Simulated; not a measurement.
# AlFHOSi (doublet): what the fields show

```xyz
5

Al   -1.5614    1.0107    0.6913
F    -2.0388    2.4605    0.0477
O     0.1669    0.6387    0.6344
Si    0.3382   -0.3460   -0.6797
H    -2.5323    0.2060    1.6257
```

Geometry: B3LYP/6-31G*.

All numbers below come from an electronic-structure code, isolated molecule in a Gaussian basis; Kohn-Sham density functional theory, functional PBE0.

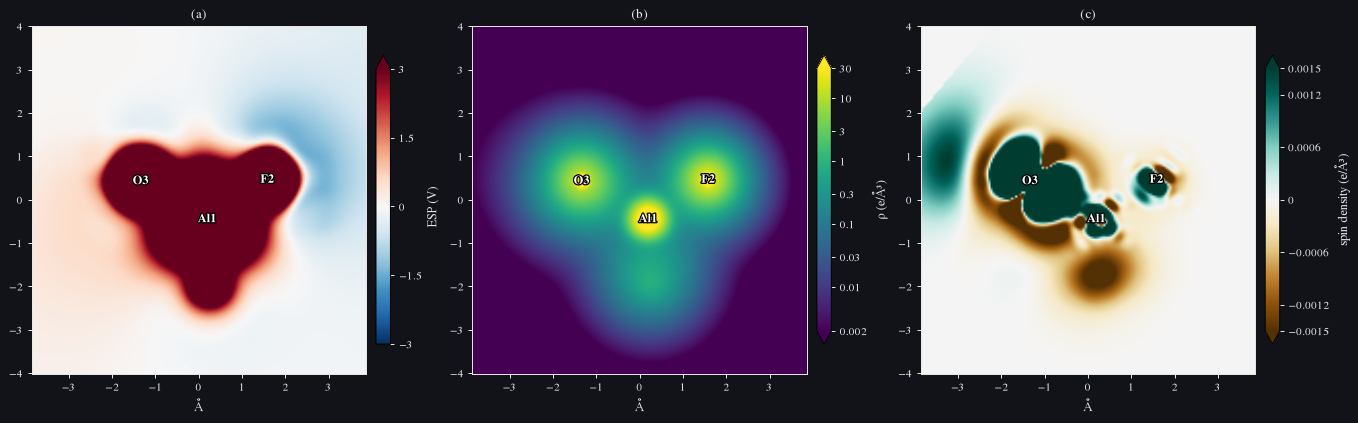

Figure 1. (a) electrostatic potential; (b) total electron density; (c) spin density on the plane of atoms F2, Al1 and O3.

**Describe what can be read from this map.**

The section cuts through Al, F and O sites.
Al–F (1.66 Å): ρ at the midpoint is about 0.89 e/Å³.
Al–O (1.77 Å): the density is about 0.77 e/Å³ at the midpoint.
The unpaired spin (1 electron) lies mostly on Si4 (about 0.7), Al1 (about 0.2) and O3 (about 0.1), in electrons by Hirshfeld's partition.
In this plane, outside the dense part of the molecule, the potential is most negative (−1.5 V) near F2.

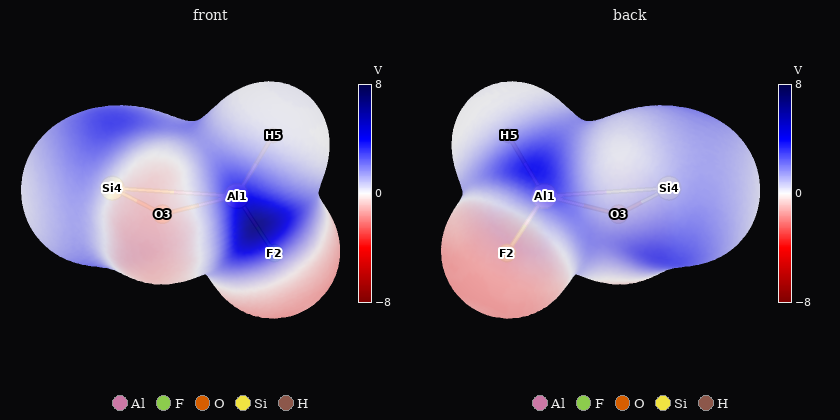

Figure 2. The electrostatic potential painted on the density surface at 0.004 e/bohr³, seen from the front and from behind; red is negative and blue positive.

**Which sites attract a positive test charge, and which a negative one?**

A positive charge is drawn to the negative regions and a negative charge to the positive ones. The most negative region (about −1.4 V, or −32 kcal/mol for a unit charge) lies over F2, the most positive (about +6.0 V, or +138 kcal/mol for a unit charge) over Al1.

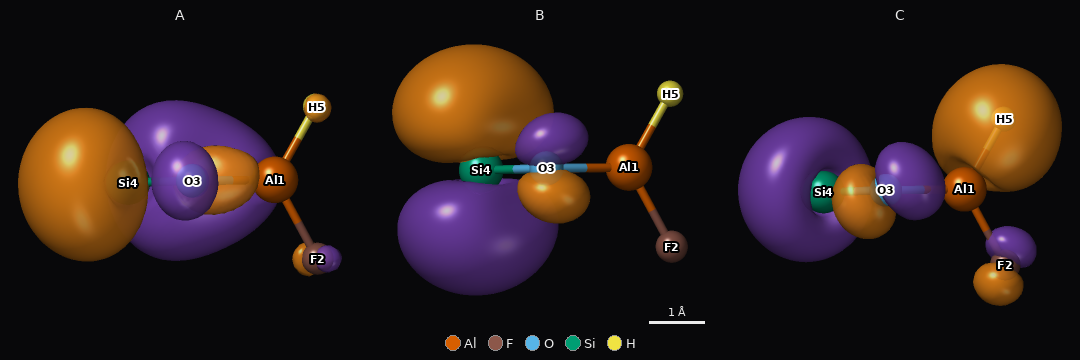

Figure 3. Three frontier orbitals at ±0.1 Å⁻³ᐟ² (orange and purple are the two phases), in no order.

**Which picture is the HOMO−1, the HOMO and the LUMO? All are α orbitals.**

C is the HOMO−1 (α) (−9.45 eV). Its weight (Hirshfeld) is mainly on Si4 (about 35 %), H5 (about 25 %), Al1 (about 20 %) and O3 (about 15 %). A is the HOMO (α) (−5.50 eV). It lies mainly on Si4 (about 70 %), Al1 (about 15 %) and O3 (about 15 %). B is the LUMO (α) (−2.74 eV). It lies mainly on Si4 (about 85 %) and O3 (about 10 %).

**What is the gap between the highest occupied and lowest empty α orbitals?**

2.76 eV between the orbital energies.

Run time: the run behind this (5 atoms in its input) needed 39 s of wall time on one thread of AMD EPYC (Zen 3). Launch command: `dft run input.yaml --threads 1 --pin off --max-ram 2610MiB --events-out events.jsonl --progress --plain --runs-dir runs`. The host was shared with other jobs. The program was a development build.
